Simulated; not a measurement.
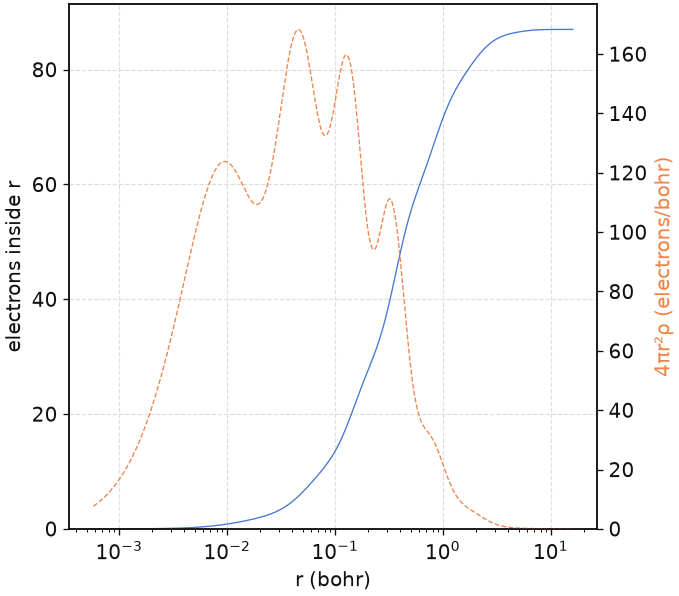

Atomic francium (Fr); electrons: [Rn] 7s1 (high spin). The calculation used the in-house radial solver at this level: scalar-relativistic Kohn-Sham, LB94 model potential, spin-polarised, spherical densities, finite nucleus.

The plot shows the number of electrons inside radius r (solid) and the radial density 4πr²ρ (dashed).

**What does the plot show?**

The count levels off at 87 electrons. Half of them lie within 0.355 bohr, 90 % within 1.49 bohr and 99 % within 3.96 bohr. The radial density has minima at 0.0189, 0.0811 and 0.228 bohr, where the count stands at 1.9, 10.9 and 30.1; these part the shells that the density resolves.

Time and hardware: the run behind this took 22 s of wall time on one thread (processor not recorded).
